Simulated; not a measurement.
**CdBr₂: Wannier-function calculation**

CdBr₂ (R-3m, 3 atoms in the cell), computed with maximally localised Wannier functions of PBE bands, plane waves, PAW, no spin polarisation.

The structure was built on a prototype by a generator. The geometry comes from this level: r2scan-rvv10. It belongs to a series of runs on one base structure; here: anion s p.

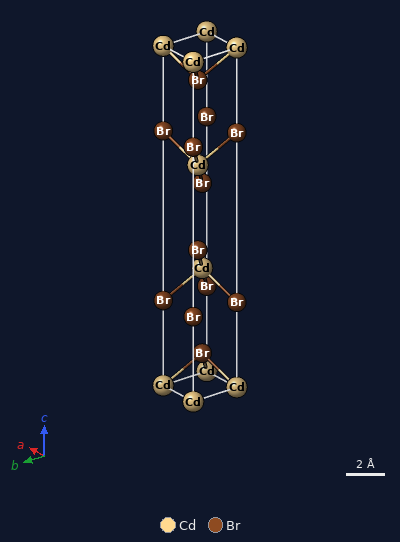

Fig. 1: The structure (ball-and-stick view of the cell 3 times as large as that of the calculation, set on its symmetry axes, seen at an oblique angle). An atom can appear more than once, as a periodic image. Near neighbours in the periodic cell (some may lie outside the picture): Cd has 6 Br at 2.78 Å; Br has 3 Cd at 2.78 Å.

## Input file
```yaml
crystal:
  lattice:
    - [1.9907620523, 1.1493670068, 6.2836891573]
    - [-1.9907620523, 1.1493670068, 6.2836891573]
    - [0.0, -2.2987340136, 6.2836891573]
  atoms:
    - { symbol: Cd, position: [0.0, 0.0, 0.0] }
    - { symbol: Br, position: [0.2502722506, 0.2502722506, 0.2502722506] }
    - { symbol: Br, position: [0.7497277494, 0.7497277494, 0.7497277494] }
kpoints:
  mp_grid: { grid: [6, 6, 6] }
  band_path:
    path:
      - [[0.0, 0.0, 0.0], [0.5, 0.5, 0.5], [0.8110286117123, 0.1889713882877, 0.5]]
      - [[0.5, -0.1889713882877, 0.1889713882877], [0.5, -2.764837700711e-16, -2.570845678914e-16], [0.0, 0.0, 0.0], [0.3444856941439, -0.3444856941439, -2.803506973948e-17]]
      - [[0.6555143058561, 2.333778192124e-18, 0.3444856941439], [0.5, 2.889679948229e-16, 0.5], [0.0, 0.0, 0.0]]
    npoints: 10
hamiltonian:
  xc: pbe
scf:
  occupations: { method: fixed }
  n_extra_bands: 6
output:
  forces: false
  stress: false
  eigenvalues: true
  wannier:
    kmesh: [8, 8, 8]
    projections: [{ species: Br, l: s, shell: 4 }, { species: Br, l: p, shell: 4 }]
    minimise: true
    write_hr: true
    conv_tol: 1.0e-08
    max_iter: 3000
  write_density: true
  write_potential: true
  elf: true
  volumetric_format: npy
```

## File wannier.win
```
! dft wannier90 interface
! projections by site (counted from 0) and shell: 1 4S, 2 4S, 1 4P, 2 4P
! states of the run's bands (counted from 1): 5-6, 12-17
! their least projectability: 0.8472
num_bands = 8
num_wann  = 8
num_iter  = 2000
conv_tol = 1e-8
conv_window = 5
guiding_centres = true
write_hr = true

begin unit_cell_cart
Ang
       1.9907620523104819       1.1493670067939483             6.2836891573
      -1.9907620523104819       1.1493670067939483             6.2836891573
                      0.0      -2.2987340135878966             6.2836891573
end unit_cell_cart

begin atoms_frac
Cd                       0.0                      0.0                      0.0
Br              0.2502722506             0.2502722506             0.2502722506
Br              0.7497277494             0.7497277494             0.7497277494
end atoms_frac

mp_grid = 8 8 8
```

Hardware: 4 threads of Arm Neoverse V2, 24 GiB of memory available, shared host.

Launch command:
```bash
dft run input.yaml --threads 4 --pin off --max-ram 3686MiB --backend cpu --events-out ev --progress --plain --runs-dir out
```

## Log
```
basis.fft_grid_basis auto: the FFT boxes are laid along the combinations [[1, -1, 0], [0, 1, 0], [0, -1, 1]] of the cell's own vectors, 3.982, 6.691 and 3.982 Å long. The dense box has 27×45×27 points. Along the cell's own vectors, as sized, it would have 45×45×45, 2.78 times as many. Of the 12 symmetry operations that the crystal satisfies within crystal.symmetry.tolerance (time reversal apart; of a slab, those that keep its plane) the dense box along the cell's own vectors carries 12, and the one as laid loses 8 of those. basis.fft_grid_basis: typed keeps the cell's own vectors: state it where this run's energies or levels are differenced outside the engine with another run's, or held beside a run that keeps those vectors. Those combinations have planes normal to reciprocal vector 3, as the cell's own vectors have. Each planar average written beside output.write_density, output.write_potential has a row for each plane of the box: 27. The volumetric files lie along those combinations, not along the cell's own vectors: a cube or XSF file states them, and fields.json those of NumPy files.
scf.n_extra_bands = 6 over 17 filled bands (N_el = 34.0): the run solves 23 bands
Engine: dft, aarch64-unknown-linux-gnu
Pseudopotentials: kind: paw
Pseudopotential: Cd, paw, valence charge 20, recommended cutoff 420 eV (normal), Cd.paw
Pseudopotential: Br, paw, valence charge 7, recommended cutoff 420 eV (normal), Br.paw
Functional definition: PBE
  parameter kappa = 0.804
  parameter beta = 0.06672455060314922
  exchange = pbe_x(kappa = kappa, mu = beta*pi^2/3)
  correlation = pbe_c(beta = beta)
Crystal: 3 atoms, lattice volume = 86.267 Å³
Basis set: ecut = 420 eV, 1701 PW (Γ), FFT grids on a1−a2, a2, −a2+a3
Bands: 23, of which v1, the nominal top of the filled ones, is band 17 counted from 1 (16 counted from 0)
Symmetry: 12 space group operations
Space group: R-3m (ITA 166), of the structure as read, at distance tolerance 4.4e-5 Å
k-points: 32 of 216
Non-local potential: Cd, projectors of the file, l = 0: 3, l = 1: 2, l = 2: 2, l = 3: 1
Non-local potential: Br, projectors of the file, l = 0: 2, l = 1: 2, l = 2: 2
PAW form: soft (Blöchl's): semilocal exchange-correlation on the pseudo side does not see the compensation charge
PAW one-centre angular grid: Cd, 590 points (default); XC on 64 Gauss nodes
PAW one-centre angular grid: Br, 110 points (default); XC on 64 Gauss nodes
Initial density: superposition of atomic densities (neutral atoms: chi_scale 0, normalization atom), corrected by the library's trained network
Initial wavefunctions: pseudopotential atomic-orbital guess
Functional: x = pbe(κ = 0.804, μ = 0.2195149727645171), c = pbe(β = 0.06672455060314922)
SCF iter   1: F=—  HF=-13823.410238 eV  |F-HF|=—  |Δ(HF+E_count)|=         —  Δρ=4.07e-4  dr2=5.35e-5  ethr=1.77e-3  ⟨swp⟩=5.3  Hψ=2916  notcnv=0  defer=127
preconditioner: auto → Resta (q_TF=auto, 2.336 Å⁻¹)  ε∞=3.5  [insulator: Δε(μ)=2.808 eV  Ē_g=13.004 eV  n_scr=22 (ndim 8)  ℏωp=20.4 eV  f_vac=0.089  ε∞_Penn≈3.5]
SCF iter   2: F=—  HF=-13823.411344 eV  |F-HF|=—  |Δ(HF+E_count)|=   1.11e-3  Δρ=2.73e-4  dr2=3.70e-5  ethr=1.57e-7  ⟨swp⟩=4.0  Hψ=2230  notcnv=0  defer=128
SCF iter   3: F=—  HF=-13823.411388 eV  |F-HF|=—  |Δ(HF+E_count)|=   4.46e-5  Δρ=9.36e-5  dr2=3.17e-6  ethr=1.09e-7  ⟨swp⟩=2.2  Hψ=921  notcnv=0  defer=128
SCF iter   4: F=—  HF=-13823.411399 eV  |F-HF|=—  |Δ(HF+E_count)|=   1.02e-5  Δρ=1.91e-5  dr2=3.51e-7  ethr=9.33e-9  ⟨swp⟩=2.0  Hψ=1103  notcnv=0  defer=128
SCF iter   5: F=—  HF=-13823.411399 eV  |F-HF|=—  |Δ(HF+E_count)|=   3.17e-7  Δρ=1.37e-5  dr2=1.22e-7  ethr=1.03e-9  ⟨swp⟩=2.1  Hψ=1062  notcnv=0  defer=128
SCF iter   6: F=-13823.411399 eV  HF=-13823.411399 eV  |F-HF|=3.55e-9  |Δ(HF+E_count)|=   3.38e-8  Δρ=5.98e-6  dr2=3.46e-8  ethr=2.94e-10  ⟨swp⟩=8.5  Hψ=3055  notcnv=0
SCF 1 converged in 6 iterations: F = -13823.411399 eV  dr2 = 3.46e-8
  greatest PAW one-centre occupation: 1.000 electrons in one spin orbital (limit 2), on the Cd atom at site 0 (counted from 0), in its partial waves of l = 0
```

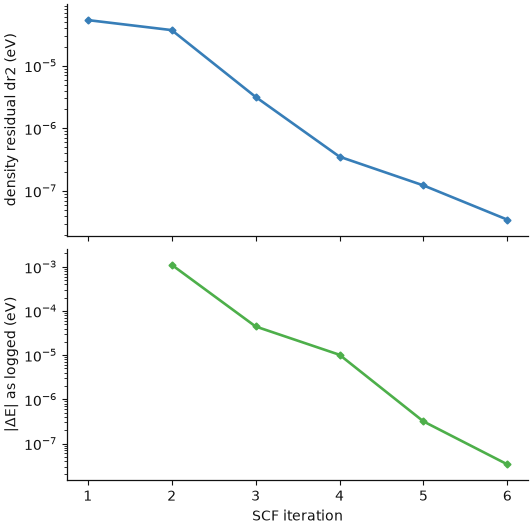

Fig. 2: Convergence of the self-consistent field: density residual dr2 and size of the energy change against the SCF iteration. The residual falls at every step.

```
NSCF: frozen V_eff on 73 k-points
NSCF: frozen V_eff on 68 k-points
the Wannier pass solved 68 of the 512 points of its mesh, and has the states at the others by symmetry: states obtained by the crystal's operations at points that were solved too leave a residual of 4.54e-13 eV (read by the count's bands and the next), within 8.33e-6 eV
SCF converged after 6 iterations
Free energy (F): -13823.411399 eV
Harris-Foulkes:  -13823.411399 eV  (|F-HF|=3.55e-9)
Internal energy: -13823.411399 eV  (E = F + TS)
E sigma→0 (E₀):  -13823.411399 eV
Fermi energy:    4.297651 eV
--- Per-component energies (eV) ---
  E_band       = -566.192879
  E_kinetic    = 771.426585
  E_local      = -5175.193254  (includes V_loc(G=0)·N_el)
  E_nonlocal   = 175.788869
  E_hartree    = 2327.639923
  E_xc         = -704.749302
  E_vxc        = -427.520308  (∫ρ·V_xc dr)
  E_paw        = -8578.313944  (= ΣΔE_a)
  E_vpaw       = -565.978788  (= ΣTr[D̂ρ^β])
  E_aug_tail   = 0.000013  (compensation charges beyond the density's cutoff)
  E_ewald      = -2640.010289
  E_smearing   = -0.000000  (= −TS)
  E_closure    = -0.000000  (closes the sum)
  Σ components = -13823.411399   (vs F -13823.411399, Δ=0.00e0)
--- Band table (eV; the first three rows and the last of 32) ---
  k-point 0: bands = ["-96.4639", "-57.5450", "-57.5450", "-57.5424", "-9.5610", "-8.9482", "-2.7155", "-2.7155", "-2.5836", "-2.4116", "-2.4116", "0.8345", "3.8256", "3.8256", "4.0932", "4.1188", "4.1188", "7.1078", "9.6280", "12.2736", "12.2736", "14.4107", "15.0387"]
  k-point 1: bands = ["-96.4639", "-57.5451", "-57.5450", "-57.5424", "-9.4477", "-8.9416", "-2.6817", "-2.6573", "-2.5279", "-2.4286", "-2.4087", "0.9344", "2.9379", "3.4002", "3.5856", "4.0650", "4.0989", "8.0394", "10.4733", "11.4245", "12.6939", "13.9963", "14.7652"]
  k-point 2: bands = ["-96.4639", "-57.5455", "-57.5451", "-57.5424", "-9.1966", "-8.9361", "-2.6485", "-2.5884", "-2.4528", "-2.3798", "-2.3609", "0.9824", "1.9635", "2.5429", "3.1456", "3.8205", "3.9590", "8.5294", "10.7153", "12.4082", "13.2074", "13.2849", "13.7763"]
  k-point 31: bands = ["-96.4639", "-57.5450", "-57.5450", "-57.5424", "-9.4052", "-9.1346", "-2.7136", "-2.7136", "-2.5538", "-2.4114", "-2.4114", "1.4401", "2.8179", "3.6926", "3.6926", "4.2464", "4.2464", "8.3824", "9.6556", "12.5182", "12.5182", "14.0909", "14.1207"]
Wannier search: line search 1 of at most 3000: gauge-dependent spread (as the search counts it) 3.2233256 Å², largest recent change 3.7e-1 Å² and fall left 1.7e-2 Å² against conv_tol 1.0e-8 Å², 0 stops escaped
```

## File rho_z.tsv
```
# z_ang	rho[e/angstrom^3]
# format = dft-planar-average/11
# lattice	1.990762052	1.149367007	6.283689157
# lattice	-1.990762052	1.149367007	6.283689157
# lattice	0.000000000	-2.298734014	6.283689157
# sites	3
# site	48	0.000000000	0.000000000	0.000000000
# site	35	0.000000000	0.000000000	4.717899082
# site	35	0.000000000	0.000000000	14.133168389
0.000000	9.683516e-1
0.247813	9.214796e-1
0.495627	7.970683e-1
0.743440	6.346849e-1
0.991253	4.775647e-1
1.239066	3.553301e-1
1.486880	2.766620e-1
1.734693	2.334978e-1
1.982506	2.120953e-1
2.230320	2.013513e-1
2.478133	1.939834e-1
2.725946	1.857846e-1
2.973759	1.766883e-1
3.221573	1.703326e-1
3.469386	1.703326e-1
3.717199	1.766883e-1
3.965013	1.857846e-1
4.212826	1.939834e-1
4.460639	2.013513e-1
4.708452	2.120953e-1
4.956266	2.334978e-1
5.204079	2.766620e-1
5.451892	3.553301e-1
5.699706	4.775647e-1
5.947519	6.346849e-1
6.195332	7.970683e-1
6.443145	9.214796e-1
```

## File v_z.tsv
```
# z_ang	v_es[eV]	v_tot[eV]
# format = dft-planar-average/11
# xc	pbe
# density_cutoff_ev	1680
# datasets	Cd=:simpson_from_first_knot:soft	Br=:simpson_from_first_knot:soft
# lattice	1.990762052	1.149367007	6.283689157
# lattice	-1.990762052	1.149367007	6.283689157
# lattice	0.000000000	-2.298734014	6.283689157
# sites	3
# site	48	0.000000000	0.000000000	0.000000000
# site	35	0.000000000	0.000000000	4.717899082
# site	35	0.000000000	0.000000000	14.133168389
0.000000	3.430156e0	-6.845288e0
0.247813	3.167211e0	-7.045251e0
0.495627	2.568675e0	-7.496026e0
0.743440	1.953304e0	-7.947009e0
0.991253	1.526341e0	-8.215330e0
1.239066	1.403680e0	-8.152327e0
1.486880	1.624843e0	-7.674792e0
1.734693	2.157016e0	-6.809813e0
1.982506	2.916491e0	-5.669837e0
2.230320	3.817562e0	-4.388974e0
2.478133	4.849195e0	-3.035037e0
2.725946	5.970917e0	-1.692661e0
2.973759	7.025160e0	-5.323490e-1
3.221573	7.716912e0	1.863733e-1
3.469386	7.716912e0	1.863733e-1
3.717199	7.025160e0	-5.323490e-1
3.965013	5.970917e0	-1.692661e0
4.212826	4.849195e0	-3.035037e0
4.460639	3.817562e0	-4.388974e0
4.708452	2.916491e0	-5.669837e0
4.956266	2.157016e0	-6.809813e0
5.204079	1.624843e0	-7.674792e0
5.451892	1.403680e0	-8.152327e0
5.699706	1.526341e0	-8.215330e0
5.947519	1.953304e0	-7.947009e0
6.195332	2.568675e0	-7.496026e0
6.443145	3.167211e0	-7.045251e0
```

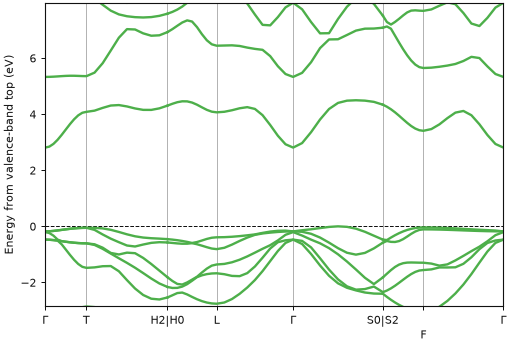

Fig. 3: Band structure along Γ–T–H2|H0–L–Γ–S0|S2–F–Γ, with energies from the valence-band top. There is a gap of 2.81 eV on this path, indirect, from between Γ and S0 to Γ.

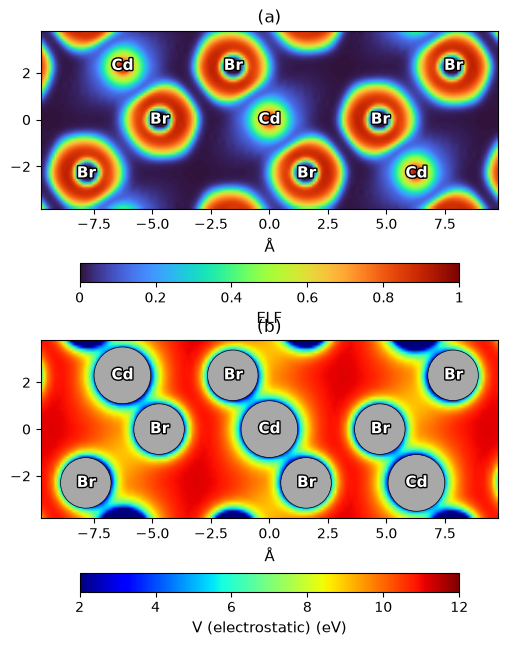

Fig. 4: (a) electron localisation function; (b) electrostatic potential (local pseudopotential plus Hartree) felt by an electron on the (110) plane of the conventional cell. Grey discs, where drawn, cover atomic cores. The section cuts through Cd and Br sites. Cd–Br (2.78 Å): the ELF peaks at about 0.90 in the valence shell of Br, 0.8 Å from its nucleus, and drops to about 0.15 between the two atoms, as expected for ionic bonding with no shared pair. The strong features right at Cd lie inside the PAW spheres (semicore, d or f shells) and say nothing about bonding. Outside the cores the potential energy rises away from the atoms and is highest about 2.7 Å from the nearest atoms; outside the discs it spans about 8 eV, and its zero is arbitrary. Core electrons are frozen (PAW), so the fields are smoothed inside the atomic spheres.

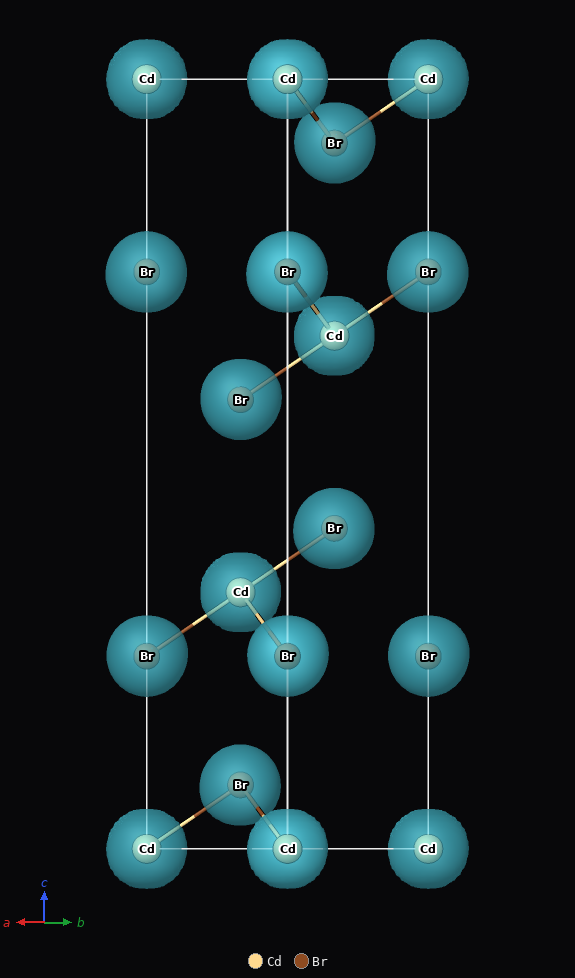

Fig. 5: Isosurface of the valence electron density at 0.6 e/Å³ (cyan), seen along [110]. Sticks mark near contacts. The outline is the cell set on symmetry axes. At this value the density breaks into separate islands; it holds about 70 % of the electrons treated as valence (semicore included). It is pinched off along the Cd–Br (2.78 Å) contacts. On the grid the lowest density along these lines, outside the cores, is 0.27 e/Å³ (Cd–Br, 2.78 Å).

## Key numbers

| quantity | value |
| --- | --- |
| outcome | converged |
| space group (tolerance 0.01 Å) | R-3m (166) |
| electrons treated | 34 |
| free energy | −13823.4114 eV |
| total spread of the Wannier functions | 12.613 Å² |
| Fermi energy | 4.298 eV |
| gap on the k-point mesh | 2.81 eV |
| wall time | 4 s (CPU time 14 s) |
| peak memory | 0.57 GiB |
